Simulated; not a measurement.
**Molecular dynamics of CH₈OSi₂ (part 1 of 4)**

CH₈OSi₂, computed with RKS B3LYP/STO-3G.

It belongs to a series of runs on one base structure; here: dynamics from the start. Figures and captions count atoms from 1; the log counts them from 0 in places.

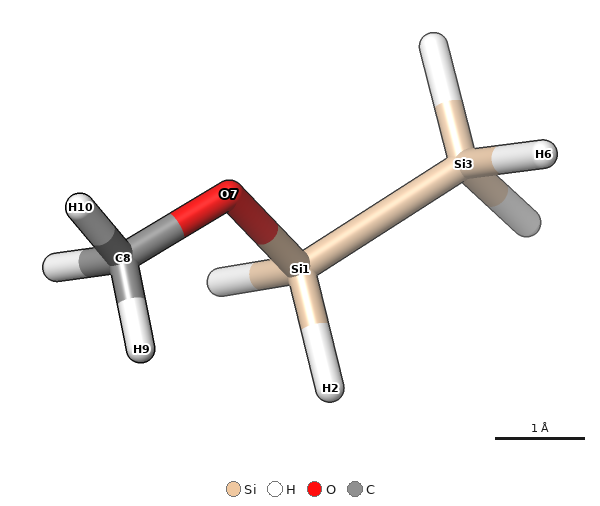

Figure 1. The structure as given in the input (stick view, seen at a tilt; atoms are numbered from 1 in the order of the input). Bond lengths as drawn: C–H 1.11 Å, C–O 1.46 Å, H–Si 1.44 to 1.45 Å, O–Si 1.74 Å and Si–Si 2.26 Å.

## Summary

```json
{"quantity": "outcome", "value": "finished"}
{"quantity": "mean temperature over the second half", "value": "440 K"}
{"quantity": "trajectory", "value": "500 steps, 250 fs"}
{"quantity": "ensemble", "value": "nvt_langevin"}
{"quantity": "temperature in the input", "value": "700.0 K"}
{"quantity": "time step", "value": "0.5 fs"}
{"quantity": "potential energy (last step)", "value": "−18745.9350 eV"}
{"quantity": "mean-field energy (last step)", "value": "−18745.9350 eV"}
{"quantity": "largest force (length of the vector) (last step)", "value": "3.243 eV/Å"}
{"quantity": "hardware", "value": "1 thread of AMD EPYC (Zen 5), 32 GiB of memory available, shared host"}
{"quantity": "wall time", "value": "6.4 min"}
{"quantity": "peak memory", "value": "0.12 GiB"}
```

## Notes

So short a trajectory is not equilibrated. The logged temperature at the start can lie below the typed one, since it is counted over all degrees of freedom. The temperature stays far from the 700 K of the thermostat over the second half: the run isn't equilibrated.

## Input file
```yaml
crystal:
  periodic: [false, false, false]
  atoms:
    - { symbol: Si, position_ang: [-0.055059, -0.078241, -0.412073] }
    - { symbol: H, position_ang: [-0.426815, -0.379719, 0.960272] }
    - { symbol: Si, position_ang: [2.188369, 0.017793, -0.67195] }
    - { symbol: H, position_ang: [2.782509, -1.247785, -0.305212] }
    - { symbol: H, position_ang: [2.548565, 0.296557, -2.043071] }
    - { symbol: H, position_ang: [2.771162, 1.040921, 0.16524] }
    - { symbol: O, position_ang: [-0.704505, 1.463951, -0.874074] }
    - { symbol: C, position_ang: [-2.159162, 1.457845, -0.725121] }
    - { symbol: H, position_ang: [-2.497109, 1.284715, 0.322733] }
    - { symbol: H, position_ang: [-2.528875, 2.456939, -1.033483] }
    - { symbol: H, position_ang: [-2.66794, 0.700473, -1.365173] }
    - { symbol: H, position_ang: [-0.64704, -1.126547, -1.226388] }
basis:
  gaussian: { orbitals: STO-3G }
hamiltonian:
  xc: b3lyp
md:
  timestep: 0.5
  n_steps: 500
  ensemble: nvt_langevin
  temperature: 700.0
  initial_velocities: maxwell_boltzmann
  seed: 940630
  friction: 0.001
  masses: [{ species: H, mass: 2.014 }]
```

Launched with:
```bash
dft run input.yaml --threads 1 --pin off --max-ram 2048MiB --backend cpu --events-out ev --progress --plain --runs-dir out
```

## The program's output
```
Engine: dft, x86_64-unknown-linux-gnu
Functional definition: B3LYP
  parameter a0 = 0.2
  parameter ax = 0.72
  parameter ac = 0.81
  exchange = (1 - a0 - ax)*slater_x + ax*b88_x + a0*exact_x
  correlation = (1 - ac)*vwn_rpa_c + ac*lyp_c
495 factors; integrals over basis functions are off by at most 8.7e-6 eV
mean field evaluation 1: about -18744.4235 eV, gradient 2.5e1 eV
mean field evaluation 2: about -18743.9964 eV, gradient 2.9e1 eV
mean field evaluation 4: about -18746.5252 eV, gradient 4.9e-1 eV
mean field evaluation 8: about -18746.4790 eV, gradient 5.0e-3 eV
mean field -18746.47898153 eV, -688.9203957514 hartree, gradient 2.6e-5 eV, S^2 0.000000; 0 other end points of the search recorded, 0 dependent functions left out
the calculation of the forces begins
reference -18746.47918723 eV, -688.9204033109 hartree; 25, 25 occupied and 11, 11 virtual orbitals, 495 factors
md step     0: t =     0.00 fs  T =   641.7 K  F+E_penalty+E_count = -18746.47898153 eV  E_kin = 0.995302 eV  (21 SCF iters)
these checks for a lower state are left out or cut short: starts, cluster_reference, orbital_swaps, neighbouring_geometries, increment
495 factors; integrals over basis functions are off by at most 8.5e-6 eV
mean field evaluation 16: about -18746.4638 eV, gradient 1.3e-1 eV
mean field -18746.46384749 eV, -688.9198395856 hartree, gradient 1.9e-5 eV, S^2 0.000000; 0 other end points of the search recorded, 0 dependent functions left out
the calculation of the forces begins
reference -18746.46405297 eV, -688.9198471368 hartree; 25, 25 occupied and 11, 11 virtual orbitals, 495 factors
md step     1: t =     0.50 fs  T =   630.9 K  F+E_penalty+E_count = -18746.46384749 eV  E_kin = 0.978635 eV  (26 SCF iters)
[... from here on the SCF iterations and repeated set-up lines of each step are left out, up to the last step ...]
md step     2: t =     1.00 fs  T =   594.6 K  F+E_penalty+E_count = -18746.42077016 eV  E_kin = 0.922263 eV  (26 SCF iters)
md step     3: t =     1.50 fs  T =   556.0 K  F+E_penalty+E_count = -18746.35530723 eV  E_kin = 0.862474 eV  (25 SCF iters)
md step     4: t =     2.00 fs  T =   500.2 K  F+E_penalty+E_count = -18746.27628179 eV  E_kin = 0.775938 eV  (26 SCF iters)
md step     5: t =     2.50 fs  T =   451.7 K  F+E_penalty+E_count = -18746.19466003 eV  E_kin = 0.700579 eV  (26 SCF iters)
md step     6: t =     3.00 fs  T =   398.6 K  F+E_penalty+E_count = -18746.11958162 eV  E_kin = 0.618325 eV  (25 SCF iters)
md step     7: t =     3.50 fs  T =   361.4 K  F+E_penalty+E_count = -18746.05903940 eV  E_kin = 0.560622 eV  (26 SCF iters)
md step     8: t =     4.00 fs  T =   340.5 K  F+E_penalty+E_count = -18746.01824727 eV  E_kin = 0.528139 eV  (26 SCF iters)
md step     9: t =     4.50 fs  T =   328.1 K  F+E_penalty+E_count = -18745.99647722 eV  E_kin = 0.508980 eV  (26 SCF iters)
md step    10: t =     5.00 fs  T =   333.3 K  F+E_penalty+E_count = -18745.98804033 eV  E_kin = 0.517008 eV  (26 SCF iters)
md step    11: t =     5.50 fs  T =   337.1 K  F+E_penalty+E_count = -18745.98367332 eV  E_kin = 0.522909 eV  (26 SCF iters)
md step    12: t =     6.00 fs  T =   330.7 K  F+E_penalty+E_count = -18745.97697765 eV  E_kin = 0.513032 eV  (26 SCF iters)
md step    13: t =     6.50 fs  T =   317.6 K  F+E_penalty+E_count = -18745.96453381 eV  E_kin = 0.492713 eV  (26 SCF iters)
md step    14: t =     7.00 fs  T =   306.3 K  F+E_penalty+E_count = -18745.94372418 eV  E_kin = 0.475164 eV  (26 SCF iters)
md step    15: t =     7.50 fs  T =   278.2 K  F+E_penalty+E_count = -18745.91458806 eV  E_kin = 0.431563 eV  (25 SCF iters)
md step    16: t =     8.00 fs  T =   260.2 K  F+E_penalty+E_count = -18745.88018800 eV  E_kin = 0.403650 eV  (22 SCF iters)
md step    17: t =     8.50 fs  T =   237.6 K  F+E_penalty+E_count = -18745.84474934 eV  E_kin = 0.368568 eV  (26 SCF iters)
md step    18: t =     9.00 fs  T =   217.7 K  F+E_penalty+E_count = -18745.81308717 eV  E_kin = 0.337686 eV  (20 SCF iters)
md step    19: t =     9.50 fs  T =   204.8 K  F+E_penalty+E_count = -18745.78976805 eV  E_kin = 0.317646 eV  (20 SCF iters)
md step    20: t =    10.00 fs  T =   195.4 K  F+E_penalty+E_count = -18745.77675205 eV  E_kin = 0.303055 eV  (20 SCF iters)
md step    21: t =    10.50 fs  T =   186.7 K  F+E_penalty+E_count = -18745.77572325 eV  E_kin = 0.289632 eV  (20 SCF iters)
md step    22: t =    11.00 fs  T =   195.4 K  F+E_penalty+E_count = -18745.78622219 eV  E_kin = 0.303127 eV  (20 SCF iters)
md step    23: t =    11.50 fs  T =   209.2 K  F+E_penalty+E_count = -18745.80625954 eV  E_kin = 0.324507 eV  (20 SCF iters)
md step    24: t =    12.00 fs  T =   222.9 K  F+E_penalty+E_count = -18745.83370446 eV  E_kin = 0.345717 eV  (26 SCF iters)
md step    25: t =    12.50 fs  T =   241.2 K  F+E_penalty+E_count = -18745.86551709 eV  E_kin = 0.374207 eV  (26 SCF iters)
md step    26: t =    13.00 fs  T =   259.3 K  F+E_penalty+E_count = -18745.89919382 eV  E_kin = 0.402231 eV  (26 SCF iters)
md step    27: t =    13.50 fs  T =   275.5 K  F+E_penalty+E_count = -18745.93057488 eV  E_kin = 0.427291 eV  (26 SCF iters)
md step    28: t =    14.00 fs  T =   289.6 K  F+E_penalty+E_count = -18745.95498961 eV  E_kin = 0.449192 eV  (26 SCF iters)
md step    29: t =    14.50 fs  T =   304.4 K  F+E_penalty+E_count = -18745.96948919 eV  E_kin = 0.472230 eV  (27 SCF iters)
md step    30: t =    15.00 fs  T =   308.4 K  F+E_penalty+E_count = -18745.97375931 eV  E_kin = 0.478326 eV  (27 SCF iters)
md step    31: t =    15.50 fs  T =   319.0 K  F+E_penalty+E_count = -18745.96928374 eV  E_kin = 0.494749 eV  (27 SCF iters)
md step    32: t =    16.00 fs  T =   318.5 K  F+E_penalty+E_count = -18745.95914369 eV  E_kin = 0.494045 eV  (27 SCF iters)
md step    33: t =    16.50 fs  T =   301.0 K  F+E_penalty+E_count = -18745.94857532 eV  E_kin = 0.466894 eV  (27 SCF iters)
md step    34: t =    17.00 fs  T =   296.8 K  F+E_penalty+E_count = -18745.94192192 eV  E_kin = 0.460378 eV  (20 SCF iters)
md step    35: t =    17.50 fs  T =   294.1 K  F+E_penalty+E_count = -18745.94100972 eV  E_kin = 0.456189 eV  (22 SCF iters)
md step    36: t =    18.00 fs  T =   300.4 K  F+E_penalty+E_count = -18745.94713156 eV  E_kin = 0.466010 eV  (20 SCF iters)
md step    37: t =    18.50 fs  T =   312.4 K  F+E_penalty+E_count = -18745.95788743 eV  E_kin = 0.484646 eV  (20 SCF iters)
md step    38: t =    19.00 fs  T =   309.2 K  F+E_penalty+E_count = -18745.96723110 eV  E_kin = 0.479641 eV  (27 SCF iters)
md step    39: t =    19.50 fs  T =   315.4 K  F+E_penalty+E_count = -18745.97035173 eV  E_kin = 0.489209 eV  (27 SCF iters)
md step    40: t =    20.00 fs  T =   318.6 K  F+E_penalty+E_count = -18745.96478949 eV  E_kin = 0.494211 eV  (27 SCF iters)
md step    41: t =    20.50 fs  T =   313.6 K  F+E_penalty+E_count = -18745.95070260 eV  E_kin = 0.486469 eV  (27 SCF iters)
md step    42: t =    21.00 fs  T =   301.2 K  F+E_penalty+E_count = -18745.92911784 eV  E_kin = 0.467209 eV  (27 SCF iters)
md step    43: t =    21.50 fs  T =   288.6 K  F+E_penalty+E_count = -18745.90324587 eV  E_kin = 0.447653 eV  (27 SCF iters)
md step    44: t =    22.00 fs  T =   269.3 K  F+E_penalty+E_count = -18745.87780156 eV  E_kin = 0.417699 eV  (20 SCF iters)
md step    45: t =    22.50 fs  T =   256.9 K  F+E_penalty+E_count = -18745.85689148 eV  E_kin = 0.398439 eV  (20 SCF iters)
md step    46: t =    23.00 fs  T =   252.7 K  F+E_penalty+E_count = -18745.84498403 eV  E_kin = 0.392017 eV  (20 SCF iters)
md step    47: t =    23.50 fs  T =   249.6 K  F+E_penalty+E_count = -18745.84422526 eV  E_kin = 0.387229 eV  (20 SCF iters)
md step    48: t =    24.00 fs  T =   257.1 K  F+E_penalty+E_count = -18745.85548827 eV  E_kin = 0.398726 eV  (19 SCF iters)
md step    49: t =    24.50 fs  T =   267.7 K  F+E_penalty+E_count = -18745.87703375 eV  E_kin = 0.415184 eV  (20 SCF iters)
md step    50: t =    25.00 fs  T =   290.7 K  F+E_penalty+E_count = -18745.90573666 eV  E_kin = 0.450851 eV  (20 SCF iters)
md step    51: t =    25.50 fs  T =   314.1 K  F+E_penalty+E_count = -18745.93994897 eV  E_kin = 0.487273 eV  (27 SCF iters)
md step    52: t =    26.00 fs  T =   329.9 K  F+E_penalty+E_count = -18745.97619320 eV  E_kin = 0.511657 eV  (27 SCF iters)
md step    53: t =    26.50 fs  T =   350.9 K  F+E_penalty+E_count = -18746.00972134 eV  E_kin = 0.544306 eV  (27 SCF iters)
md step    54: t =    27.00 fs  T =   372.0 K  F+E_penalty+E_count = -18746.03668864 eV  E_kin = 0.577025 eV  (22 SCF iters)
md step    55: t =    27.50 fs  T =   376.1 K  F+E_penalty+E_count = -18746.05369914 eV  E_kin = 0.583400 eV  (27 SCF iters)
md step    56: t =    28.00 fs  T =   376.6 K  F+E_penalty+E_count = -18746.05925615 eV  E_kin = 0.584201 eV  (27 SCF iters)
md step    57: t =    28.50 fs  T =   373.1 K  F+E_penalty+E_count = -18746.05427107 eV  E_kin = 0.578750 eV  (27 SCF iters)
md step    58: t =    29.00 fs  T =   361.6 K  F+E_penalty+E_count = -18746.04149768 eV  E_kin = 0.560815 eV  (27 SCF iters)
md step    59: t =    29.50 fs  T =   358.1 K  F+E_penalty+E_count = -18746.02639102 eV  E_kin = 0.555494 eV  (26 SCF iters)
md step    60: t =    30.00 fs  T =   353.5 K  F+E_penalty+E_count = -18746.01567575 eV  E_kin = 0.548397 eV  (26 SCF iters)
md step    61: t =    30.50 fs  T =   358.9 K  F+E_penalty+E_count = -18746.01407095 eV  E_kin = 0.556757 eV  (25 SCF iters)
md step    62: t =    31.00 fs  T =   360.9 K  F+E_penalty+E_count = -18746.02250870 eV  E_kin = 0.559796 eV  (26 SCF iters)
md step    63: t =    31.50 fs  T =   368.5 K  F+E_penalty+E_count = -18746.03906558 eV  E_kin = 0.571606 eV  (26 SCF iters)
md step    64: t =    32.00 fs  T =   393.1 K  F+E_penalty+E_count = -18746.06020574 eV  E_kin = 0.609784 eV  (26 SCF iters)
md step    65: t =    32.50 fs  T =   405.5 K  F+E_penalty+E_count = -18746.08070113 eV  E_kin = 0.629020 eV  (26 SCF iters)
md step    66: t =    33.00 fs  T =   405.7 K  F+E_penalty+E_count = -18746.09476024 eV  E_kin = 0.629355 eV  (26 SCF iters)
md step    67: t =    33.50 fs  T =   415.1 K  F+E_penalty+E_count = -18746.09744804 eV  E_kin = 0.643838 eV  (26 SCF iters)
md step    68: t =    34.00 fs  T =   402.1 K  F+E_penalty+E_count = -18746.08525971 eV  E_kin = 0.623732 eV  (26 SCF iters)
md step    69: t =    34.50 fs  T =   381.4 K  F+E_penalty+E_count = -18746.05855492 eV  E_kin = 0.591666 eV  (25 SCF iters)
md step    70: t =    35.00 fs  T =   360.3 K  F+E_penalty+E_count = -18746.01971275 eV  E_kin = 0.558874 eV  (26 SCF iters)
md step    71: t =    35.50 fs  T =   331.6 K  F+E_penalty+E_count = -18745.97309369 eV  E_kin = 0.514391 eV  (22 SCF iters)
md step    72: t =    36.00 fs  T =   296.6 K  F+E_penalty+E_count = -18745.92485986 eV  E_kin = 0.459995 eV  (26 SCF iters)
md step    73: t =    36.50 fs  T =   270.0 K  F+E_penalty+E_count = -18745.88049027 eV  E_kin = 0.418765 eV  (26 SCF iters)
md step    74: t =    37.00 fs  T =   245.4 K  F+E_penalty+E_count = -18745.84543296 eV  E_kin = 0.380633 eV  (26 SCF iters)
md step    75: t =    37.50 fs  T =   237.1 K  F+E_penalty+E_count = -18745.82287262 eV  E_kin = 0.367809 eV  (19 SCF iters)
md step    76: t =    38.00 fs  T =   234.8 K  F+E_penalty+E_count = -18745.81338568 eV  E_kin = 0.364215 eV  (20 SCF iters)
md step    77: t =    38.50 fs  T =   238.2 K  F+E_penalty+E_count = -18745.81761180 eV  E_kin = 0.369554 eV  (19 SCF iters)
md step    78: t =    39.00 fs  T =   252.2 K  F+E_penalty+E_count = -18745.83403807 eV  E_kin = 0.391228 eV  (20 SCF iters)
md step    79: t =    39.50 fs  T =   266.3 K  F+E_penalty+E_count = -18745.85924911 eV  E_kin = 0.413056 eV  (20 SCF iters)
md step    80: t =    40.00 fs  T =   282.3 K  F+E_penalty+E_count = -18745.88944559 eV  E_kin = 0.437899 eV  (20 SCF iters)
md step    81: t =    40.50 fs  T =   304.8 K  F+E_penalty+E_count = -18745.92062404 eV  E_kin = 0.472838 eV  (26 SCF iters)
md step    82: t =    41.00 fs  T =   324.5 K  F+E_penalty+E_count = -18745.95045177 eV  E_kin = 0.503392 eV  (26 SCF iters)
md step    83: t =    41.50 fs  T =   348.3 K  F+E_penalty+E_count = -18745.97593022 eV  E_kin = 0.540207 eV  (25 SCF iters)
md step    84: t =    42.00 fs  T =   351.1 K  F+E_penalty+E_count = -18745.99565362 eV  E_kin = 0.544624 eV  (25 SCF iters)
md step    85: t =    42.50 fs  T =   362.4 K  F+E_penalty+E_count = -18746.01025288 eV  E_kin = 0.562110 eV  (26 SCF iters)
md step    86: t =    43.00 fs  T =   375.0 K  F+E_penalty+E_count = -18746.02040858 eV  E_kin = 0.581608 eV  (26 SCF iters)
md step    87: t =    43.50 fs  T =   375.9 K  F+E_penalty+E_count = -18746.02774605 eV  E_kin = 0.583048 eV  (26 SCF iters)
md step    88: t =    44.00 fs  T =   382.4 K  F+E_penalty+E_count = -18746.03433203 eV  E_kin = 0.593179 eV  (26 SCF iters)
md step    89: t =    44.50 fs  T =   388.4 K  F+E_penalty+E_count = -18746.04257477 eV  E_kin = 0.602428 eV  (26 SCF iters)
md step    90: t =    45.00 fs  T =   385.8 K  F+E_penalty+E_count = -18746.05130572 eV  E_kin = 0.598368 eV  (22 SCF iters)
md step    91: t =    45.50 fs  T =   401.5 K  F+E_penalty+E_count = -18746.05959312 eV  E_kin = 0.622841 eV  (25 SCF iters)
md step    92: t =    46.00 fs  T =   407.9 K  F+E_penalty+E_count = -18746.06640339 eV  E_kin = 0.632639 eV  (26 SCF iters)
md step    93: t =    46.50 fs  T =   410.7 K  F+E_penalty+E_count = -18746.06922740 eV  E_kin = 0.637064 eV  (26 SCF iters)
md step    94: t =    47.00 fs  T =   405.4 K  F+E_penalty+E_count = -18746.06800199 eV  E_kin = 0.628758 eV  (26 SCF iters)
md step    95: t =    47.50 fs  T =   405.9 K  F+E_penalty+E_count = -18746.06269140 eV  E_kin = 0.629659 eV  (26 SCF iters)
md step    96: t =    48.00 fs  T =   405.0 K  F+E_penalty+E_count = -18746.05387700 eV  E_kin = 0.628230 eV  (27 SCF iters)
md step    97: t =    48.50 fs  T =   399.8 K  F+E_penalty+E_count = -18746.04234992 eV  E_kin = 0.620121 eV  (27 SCF iters)
md step    98: t =    49.00 fs  T =   391.6 K  F+E_penalty+E_count = -18746.02883408 eV  E_kin = 0.607428 eV  (27 SCF iters)
md step    99: t =    49.50 fs  T =   383.2 K  F+E_penalty+E_count = -18746.01699485 eV  E_kin = 0.594355 eV  (27 SCF iters)
md step   100: t =    50.00 fs  T =   377.0 K  F+E_penalty+E_count = -18746.00815381 eV  E_kin = 0.584798 eV  (27 SCF iters)
md step   101: t =    50.50 fs  T =   374.5 K  F+E_penalty+E_count = -18746.00259829 eV  E_kin = 0.580906 eV  (27 SCF iters)
md step   102: t =    51.00 fs  T =   371.8 K  F+E_penalty+E_count = -18746.00015714 eV  E_kin = 0.576758 eV  (27 SCF iters)
md step   103: t =    51.50 fs  T =   370.4 K  F+E_penalty+E_count = -18745.99777228 eV  E_kin = 0.574526 eV  (27 SCF iters)
md step   104: t =    52.00 fs  T =   360.8 K  F+E_penalty+E_count = -18745.99244077 eV  E_kin = 0.559719 eV  (27 SCF iters)
md step   105: t =    52.50 fs  T =   349.4 K  F+E_penalty+E_count = -18745.98328721 eV  E_kin = 0.541955 eV  (27 SCF iters)
md step   106: t =    53.00 fs  T =   338.5 K  F+E_penalty+E_count = -18745.97021132 eV  E_kin = 0.525109 eV  (27 SCF iters)
```
